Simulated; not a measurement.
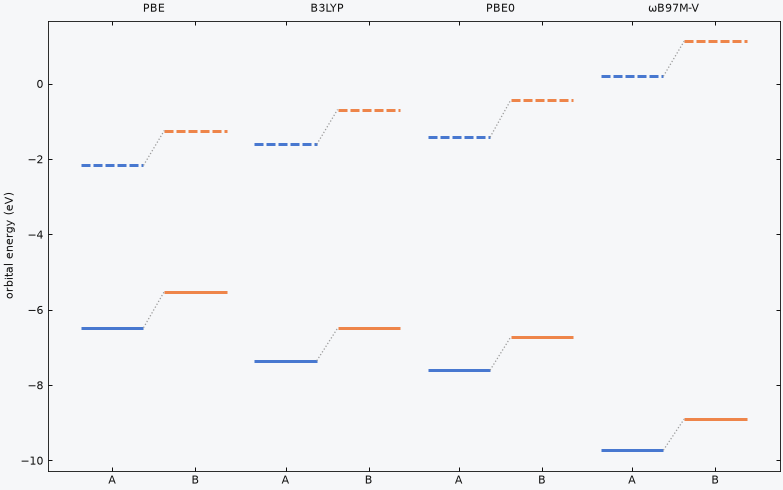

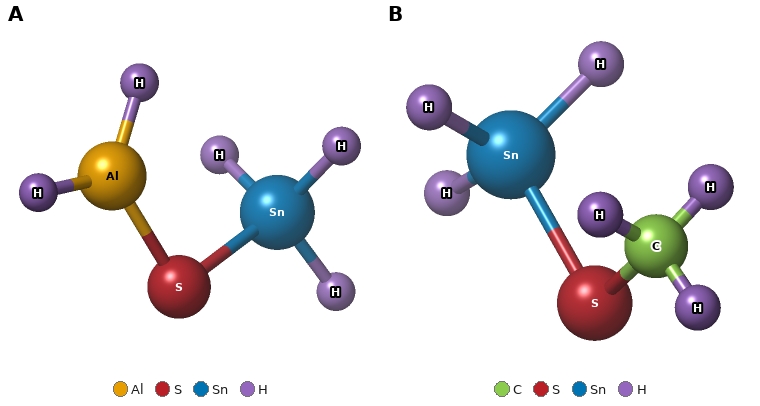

One change: A, AlSnH₅S (SMILES [AlH2][S][SnH3]), becomes B, CH₆SSn (SMILES C[S][SnH3]). AlH₂ on S is replaced by CH₃. HOMO (solid) and LUMO (dashed) computed in def2-TZVPP at PBE0-D4/def2-TZVP geometries, both minima by their frequencies, gas phase. Empty levels above zero depend strongly on the basis.

**What does the change do to HOMO and LUMO?**

PBE: the HOMO rises by 0.96 eV, the LUMO rises by 0.93 eV, and the separation goes from 4.31 to 4.27 eV. B3LYP: the HOMO rises by 0.86 eV, the LUMO rises by 0.92 eV, and the separation goes from 5.74 to 5.80 eV. PBE0: the HOMO rises by 0.89 eV, the LUMO rises by 0.99 eV, and the separation goes from 6.18 to 6.29 eV. ωB97M-V: the HOMO rises by 0.83 eV, the LUMO rises by 0.93 eV, and the separation goes from 9.93 to 10.03 eV.

**Do the functionals agree on the effect?**

They agree on the direction for both levels; the HOMO shift lies between 0.83 and 0.96 eV and the LUMO shift between 0.92 and 0.99 eV, while the separations themselves differ by up to 5.8 eV between functionals.

Known limits of this run: core potentials past krypton; spin-orbit coupling is left out, and with Sn it can shift these values.
